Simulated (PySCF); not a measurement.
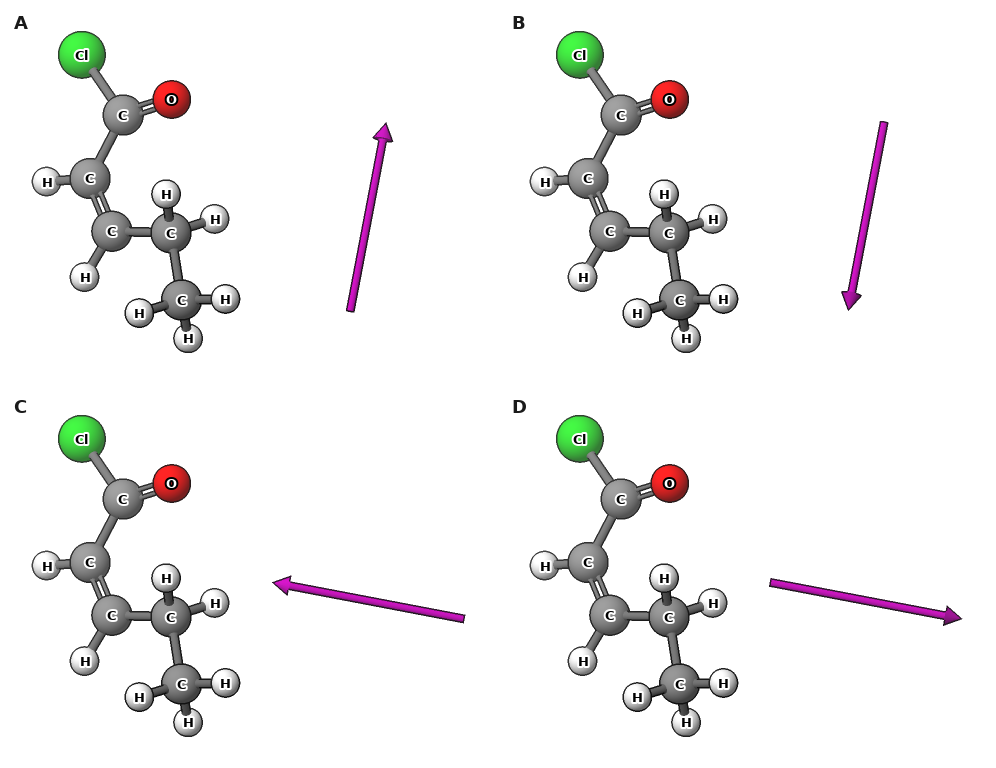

The same molecule four times, each with an arrow. The geometry was computed by an optimisation with GFN2-xTB. No frequency run is at hand to confirm it as a minimum. Level of theory: PBE0/def2-SVPD, gas phase (PySCF 2.14.0).

### Which arrow points along the dipole moment, from the negative to the positive end?

B. The dipole moment is 3.65 D.

Time and hardware: the TDDFT PBE0/def2-SVPD run behind this (14 atoms in its input) took 63 s on one thread of Arm Neoverse N1, with a peak memory of 0.77 GiB. The host was shared, so the time is rough.
